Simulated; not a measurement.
# Work function of Mo₂NO₂ MXene bilayer

Mo₂NO₂ MXene bilayer between vacuum on both sides (PBE-D4, 18 × 18 k-points in the plane). The curve is the electrostatic potential energy of an electron, averaged over planes parallel to the surface; zero is the Fermi level.

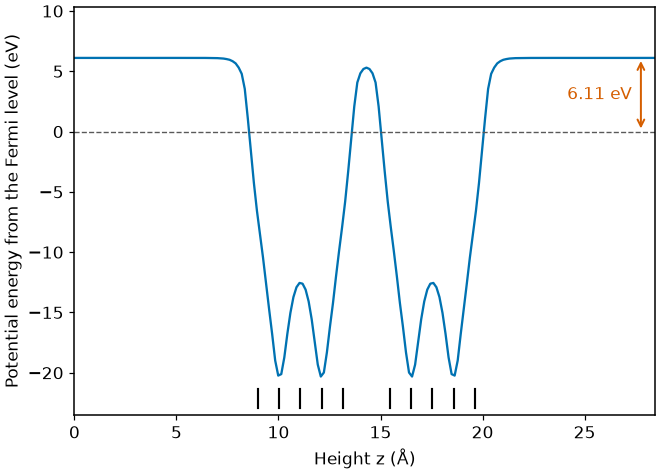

Away from the layers the potential is flat, and its height above the Fermi level is the work function: 6.11 eV on both faces. The ticks at the foot mark the ten atomic layers, 10.6 Å from the first to the last. Near the atoms the curve depends on how their cores are smoothed; only its flat parts count here. Whether such a sheet can be made isn't tested here.

Values given without a source come from calculations.

Cost of the run (SCF, bands and DOS, PBE-D4, Mo2NO2, 10 atoms, k-mesh 18×18×1, cutoff 420 eV): 36 s of wall time on 4 threads of Intel Xeon Platinum 8488C (Sapphire Rapids), shared host.
